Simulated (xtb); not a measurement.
# Geometry relaxation of CH₃NOZn (part 1 of 3)

CH₃NOZn, SMILES OC=[N][ZnH], computed with GFN2-xTB (xtb 6.7.1).

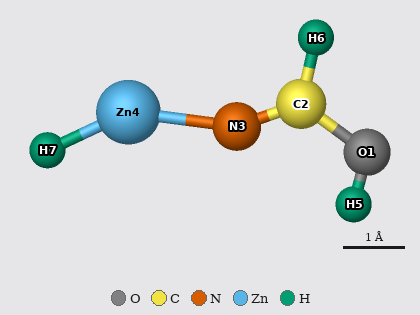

**Figure 1.** The input geometry (ball-and-stick view, seen on its broad side; atoms are numbered from 1 in the order of the input). Sticks mark near contacts.

Results in brief

```csv
quantity,value
outcome,converged
electrons treated,20
total energy,−11.179729 hartree
dispersion energy,−0.002999 hartree
basis functions,19
HOMO,−9.60 eV
LUMO,−5.88 eV
zero-point energy,0.038278 hartree
dipole moment,0.74 D
"wavenumbers, lowest and highest",134 and 3425 cm⁻¹
hardware,"1 thread of Intel Xeon @ 2.70GHz, 189 GiB of memory available, shared host"
peak memory,0.073 GiB
```

Settings noted for this run: method = gfn2-xtb; task = optfreq; opt_level = crude; x = {}; partner = base. These settings are looser than, or depart from, a standard set-up, so the numbers are not reference values for this system. Notes on the run: -1- hessian_numhess: Hessian on incompletely optimized geometry!.

Input file (struc.tmol)
```
$coord
      1.367934947094     -0.996339201948      3.336273678504  o
      1.486742028549      0.005215644104      0.963987090694  c
     -0.231189094087      0.234628395634     -0.320932187745  n
     -1.751246994213      0.794346376486     -3.395403208944  zn
     -0.231756011924     -1.216208836548      3.849523293953  h
      3.480667651687      0.432974049674      0.297801939980  h
     -4.162934371722      0.967407494980     -4.874265079553  h
$end
```

Launched with:
```bash
xtb --ohess crude -c 0 -- struc.tmol > run.log
```

What the program printed
```
* xtb version 6.7.1
   ID    Z sym.   atoms
    1    8 o      1
    2    6 c      2
    3    7 n      3
    4   30 zn     4
    5    1 h      5-7

           -------------------------------------------------
          |                Calculation Setup                |
           -------------------------------------------------

          program call               : xtb --ohess crude -c 0 -- struc.tmol
          coordinate file            : struc.tmol
          omp threads                :                     1

           -------------------------------------------------
          |                 G F N 2 - x T B                 |
           -------------------------------------------------

      * Hamiltonian:
        H0-scaling (s, p, d)           1.850000    2.230000    2.230000
        zeta-weighting                 0.500000
      * Dispersion:
        s8                             2.700000
        a1                             0.520000
        a2                             5.000000
        s9                             5.000000
      * Repulsion:
        kExp                           1.500000    1.000000
        rExp                           1.000000
      * Coulomb:
        alpha                          2.000000
        third order                    shell-resolved
        anisotropic                    true
        a3                             3.000000
        a5                             4.000000
        cn-shift                       1.200000
        cn-exp                         4.000000
        max-rad                        5.000000

          ...................................................
          :                      SETUP                      :
          :.................................................:
          :  # basis functions                  19          :
          :  # atomic orbitals                  19          :
          :  # shells                           11          :
          :  # electrons                        20          :
          :  max. iterations                   250          :
          :  Hamiltonian                  GFN2-xTB          :
          :  restarted?                      false          :
          :  GBSA solvation                  false          :
          :  PC potential                    false          :
          :  electronic temp.          300.0000000     K    :
          :  accuracy                    1.0000000          :
          :  -> integral cutoff          0.2500000E+02      :
          :  -> integral neglect         0.1000000E-07      :
          :  -> SCF convergence          0.1000000E-05 Eh   :
          :  -> wf. convergence          0.1000000E-03 e    :
          :  Broyden damping             0.4000000          :
          :  net charge                          0          :
          :  unpaired electrons                  0          :
          ...................................................

 iter      E             dE          RMSdq      gap      omega  full diag
   1    -11.1540764 -0.111541E+02  0.164E+01    2.50       0.0  T
   2    -11.2258633 -0.717869E-01  0.747E+00    4.82       1.0  T
   3    -11.2562161 -0.303529E-01  0.574E+00    2.83       1.0  T
   4    -11.3163014 -0.600853E-01  0.116E+00    3.79       1.0  T
   5    -11.3179048 -0.160340E-02  0.243E-01    3.52       1.0  T
   6    -11.3179147 -0.993207E-05  0.152E-01    3.56       1.0  T
   7    -11.3179406 -0.259027E-04  0.416E-02    3.55       1.0  T
   8    -11.3179445 -0.391776E-05  0.108E-02    3.54       3.5  T
   9    -11.3179447 -0.186854E-06  0.332E-03    3.54      11.4  T
  10    -11.3179448 -0.155591E-07  0.112E-03    3.54      33.7  T
  11    -11.3179448 -0.112520E-08  0.771E-04    3.54      49.1  T
  12    -11.3179448 -0.250623E-08  0.170E-04    3.54     222.6  T

   *** convergence criteria satisfied after 12 iterations ***

         #    Occupation            Energy/Eh            Energy/eV
      -------------------------------------------------------------
         1        2.0000           -0.7081822             -19.2706
       ...           ...                  ...                  ...
         4        2.0000           -0.5497175             -14.9586
         5        2.0000           -0.5324419             -14.4885
         6        2.0000           -0.5271605             -14.3448
         7        2.0000           -0.4937644             -13.4360
         8        2.0000           -0.4371173             -11.8946
         9        2.0000           -0.4317343             -11.7481
        10        2.0000           -0.3536503              -9.6233 (HOMO)
        11                         -0.2235443              -6.0830 (LUMO)
        12                         -0.1881028              -5.1185
        13                         -0.0892612              -2.4289
        14                         -0.0306828              -0.8349
        15                          0.1132924               3.0828
       ...                                ...                  ...
        19                          1.0322192              28.0881
      -------------------------------------------------------------
                  HL-Gap            0.1301060 Eh            3.5404 eV
             Fermi-level           -0.2885973 Eh           -7.8531 eV

 SCC (total)                   0 d,  0 h,  0 min,  0.006 sec
 SCC setup                      ...        0 min,  0.000 sec (  1.840%)
 Dispersion                     ...        0 min,  0.000 sec (  0.865%)
 classical contributions        ...        0 min,  0.000 sec (  0.300%)
 integral evaluation            ...        0 min,  0.001 sec ( 12.401%)
 iterations                     ...        0 min,  0.003 sec ( 54.989%)
 molecular gradient             ...        0 min,  0.002 sec ( 26.025%)
 printout                       ...        0 min,  0.000 sec (  3.309%)

         :::::::::::::::::::::::::::::::::::::::::::::::::::::
         ::                     SUMMARY                     ::
         :::::::::::::::::::::::::::::::::::::::::::::::::::::
         :: total energy             -11.153235993009 Eh    ::
         :: gradient norm              0.313412781238 Eh/a0 ::
         :: HOMO-LUMO gap              3.540363605090 eV    ::
         ::.................................................::
         :: SCC energy               -11.317945107662 Eh    ::
         :: -> isotropic ES            0.070041549580 Eh    ::
         :: -> anisotropic ES          0.003981065621 Eh    ::
         :: -> anisotropic XC          0.004520786971 Eh    ::
         :: -> dispersion             -0.003041072510 Eh    ::
         :: repulsion energy           0.164709114653 Eh    ::
         :: add. restraining           0.000000000000 Eh    ::
         :: total charge              -0.000000000000 e     ::
         :::::::::::::::::::::::::::::::::::::::::::::::::::::

      -----------------------------------------------------------
     |                   =====================                   |
     |                        A N C O P T                        |
     |                   =====================                   |
     |               Approximate Normal Coordinate               |
     |                Rational Function Optimizer                |
      -----------------------------------------------------------
      -----------------------------------------------------------
     |                   =====================                   |
     |                        A N C O P T                        |
     |                   =====================                   |
     |               Approximate Normal Coordinate               |
     |                Rational Function Optimizer                |
      -----------------------------------------------------------

          ...................................................
          :                      SETUP                      :
          :.................................................:
          :   optimization level             crude          :
          :   max. optcycles                   200          :
          :   ANC micro-cycles                  20          :
          :   degrees of freedom                15          :
          :.................................................:
          :   RF solver                   davidson          :
          :   write xtbopt.log                true          :
          :   linear?                        false          :
          :   energy convergence         0.5000000E-03 Eh   :
          :   grad. convergence          0.1000000E-01 Eh/α :
          :   maxmium RF displ.          1.0000000          :
          :   Hlow (freq-cutoff)         0.1000000E-01      :
          :   Hmax (freq-cutoff)         5.0000000          :
          :   S6 in model hess.         20.0000000          :
          ...................................................

generating ANC from exact Hessian ...
Using Lindh-Hessian (1995)
 Shifting diagonal of input Hessian by    9.6212762441436183E-003
 Lowest  eigenvalues of input Hessian
    0.000000    0.000000    0.000000    0.000000    0.000000    0.000000
    0.010000    0.012924    0.021072    0.036746    0.062983    0.105396
    0.181104    0.216606    0.296086    0.448754    0.604472    1.043506
 Highest eigenvalues
    0.448754    0.604472    1.043506    1.378847    1.890218    2.724581

........................................................................
.............................. CYCLE    1 ..............................
........................................................................

 iter      E             dE          RMSdq      gap      omega  full diag
   1    -11.3179448 -0.113179E+02  0.448E-05    3.54       0.0  T
   2    -11.3179448 -0.960121E-11  0.339E-05    3.54    1115.5  T
   3    -11.3179448 -0.727596E-11  0.950E-06    3.54    3978.7  T
     SCC iter.                  ...        0 min,  0.002 sec
     gradient                   ...        0 min,  0.001 sec
 * total energy  :   -11.1532360 Eh     change       -0.4169820E-10 Eh
   gradient norm :     0.3134101 Eh/α   predicted     0.0000000E+00 (-100.00%)
   displ. norm   :     0.2417173 α      lambda       -0.4909794E-01
   maximum displ.:     0.1149592 α      in ANC's #6, #15, #13, ...

........................................................................
.............................. CYCLE    2 ..............................
........................................................................

 iter      E             dE          RMSdq      gap      omega  full diag
   1    -11.2830547 -0.112831E+02  0.692E-01    3.71       0.0  T
   2    -11.2840384 -0.983619E-03  0.491E-01    3.62       1.0  T
   3    -11.2841642 -0.125829E-03  0.241E-01    3.67       1.0  T
   4    -11.2841706 -0.643344E-05  0.101E-01    3.63       1.0  T
   5    -11.2842015 -0.308295E-04  0.244E-02    3.65       1.5  T
   6    -11.2842026 -0.113466E-05  0.851E-03    3.65       4.4  T
   7    -11.2842026 -0.363111E-07  0.440E-03    3.65       8.6  T
   8    -11.2842027 -0.765499E-07  0.897E-04    3.65      42.2  T
   9    -11.2842027 -0.528001E-09  0.200E-04    3.65     189.0  T
     SCC iter.                  ...        0 min,  0.002 sec
     gradient                   ...        0 min,  0.001 sec
 * total energy  :   -11.1781052 Eh     change       -0.2486917E-01 Eh
   gradient norm :     0.0372318 Eh/α   predicted    -0.2598329E-01 (   4.48%)
   displ. norm   :     0.1897360 α      lambda       -0.2566263E-02
   maximum displ.:     0.1159124 α      in ANC's #2, #4, #8, ...

........................................................................
.............................. CYCLE    3 ..............................
........................................................................

 iter      E             dE          RMSdq      gap      omega  full diag
   1    -11.2823326 -0.112823E+02  0.644E-01    3.70       0.0  T
   2    -11.2824012 -0.685543E-04  0.379E-01    3.66       1.0  T
   3    -11.2823364  0.647714E-04  0.158E-01    3.70       1.0  T
   4    -11.2824204 -0.839911E-04  0.209E-02    3.67       1.8  T
   5    -11.2824213 -0.882511E-06  0.890E-03    3.67       4.2  T
   6    -11.2824214 -0.102058E-06  0.466E-03    3.67       8.1  T
   7    -11.2824214 -0.511511E-07  0.211E-03    3.67      17.9  T
   8    -11.2824214 -0.105847E-07  0.456E-04    3.67      82.9  T
   9    -11.2824214 -0.982503E-10  0.847E-05    3.67     446.0  T
     SCC iter.                  ...        0 min,  0.002 sec
     gradient                   ...        0 min,  0.001 sec
 * total energy  :   -11.1792305 Eh     change       -0.1125324E-02 Eh
   gradient norm :     0.0134025 Eh/α   predicted    -0.1329321E-02 (  18.13%)
   displ. norm   :     0.1314684 α      lambda       -0.1312965E-02
   maximum displ.:     0.0918066 α      in ANC's #4, #8, #2, ...

........................................................................
.............................. CYCLE    4 ..............................
........................................................................

 iter      E             dE          RMSdq      gap      omega  full diag
   1    -11.2837865 -0.112838E+02  0.361E-01    3.71       0.0  T
   2    -11.2837970 -0.105579E-04  0.214E-01    3.69       1.0  T
   3    -11.2837673  0.296953E-04  0.957E-02    3.71       1.0  T
   4    -11.2838042 -0.368725E-04  0.681E-03    3.69       5.6  T
   5    -11.2838042 -0.346960E-07  0.358E-03    3.69      10.6  T
   6    -11.2838042 -0.110590E-07  0.208E-03    3.69      18.2  T
   7    -11.2838043 -0.119733E-07  0.724E-04    3.69      52.2  T
   8    -11.2838043 -0.893710E-09  0.252E-04    3.69     150.2  T
     SCC iter.                  ...        0 min,  0.002 sec
     gradient                   ...        0 min,  0.002 sec
 * total energy  :   -11.1795511 Eh     change       -0.3205897E-03 Eh
   gradient norm :     0.0104564 Eh/α   predicted    -0.6678307E-03 ( 108.31%)
   displ. norm   :     0.0902532 α      lambda       -0.3479427E-03
   maximum displ.:     0.0814629 α      in ANC's #2, #4, #3, ...

........................................................................
.............................. CYCLE    5 ..............................
........................................................................

 iter      E             dE          RMSdq      gap      omega  full diag
   1    -11.2849731 -0.112850E+02  0.367E-01    3.72       0.0  T
   2    -11.2849748 -0.167407E-05  0.218E-01    3.71       1.0  T
   3    -11.2849680  0.680168E-05  0.387E-02    3.72       1.0  T
   4    -11.2849759 -0.787749E-05  0.476E-03    3.71       7.9  T
   5    -11.2849759 -0.368057E-08  0.253E-03    3.71      14.9  T
   6    -11.2849759  0.573126E-09  0.794E-04    3.71      47.6  T
   7    -11.2849759 -0.460489E-08  0.170E-04    3.71     221.9  T
     SCC iter.                  ...        0 min,  0.001 sec
     gradient                   ...        0 min,  0.002 sec
 * total energy  :   -11.1797292 Eh     change       -0.1781488E-03 Eh
   gradient norm :     0.0038760 Eh/α   predicted    -0.1753875E-03 (  -1.55%)
   displ. norm   :     0.0297528 α      lambda       -0.4045467E-04
   maximum displ.:     0.0219397 α      in ANC's #2, #1, #4, ...

   *** GEOMETRY OPTIMIZATION CONVERGED AFTER 5 ITERATIONS ***

------------------------------------------------------------------------
 total energy gain   :        -0.0264932 Eh      -16.6248 kcal/mol
 total RMSD          :         0.1289534 a0        0.0682 Å
 total power (kW/mol):       -13.9115922 (step)-2982.4348 (real)
------------------------------------------------------------------------

 ANCopt (total)                0 d,  0 h,  0 min,  0.023 sec
 optimizer setup                ...        0 min,  0.000 sec (  0.563%)
 model hessian                  ...        0 min,  0.000 sec (  1.013%)
 ANC generation                 ...        0 min,  0.000 sec (  0.897%)
 coordinate transformation      ...        0 min,  0.000 sec (  0.254%)
 single point calculation       ...        0 min,  0.021 sec ( 90.702%)
 optimization log               ...        0 min,  0.001 sec (  2.564%)
 hessian update                 ...        0 min,  0.000 sec (  0.176%)
 rational function              ...        0 min,  0.001 sec (  2.388%)

================
 final structure:
================
$coord
        1.48601750764810       -0.86445146909257        3.35198622212588      o
        1.56207940533880       -0.05306761525778        0.95182438044694      c
       -0.34016540064196        0.15248756534846       -0.40919285875766      n
       -1.85659560245509        0.84677723566141       -3.37733182732075      zn
       -0.25422851467756       -1.21658533789175        3.81748916694755      h
        3.52851367605566        0.37881092810742        0.45665120516713      h
       -4.16740291588393        0.97805261550682       -4.93444076172008      h
$end

 Bond Distances (Angstroems)
```

The xtb run behind this (7 atoms in its input) took 0.26 s on one thread of Intel Xeon at 2.7 GHz. The machine was shared, so the time is rough.
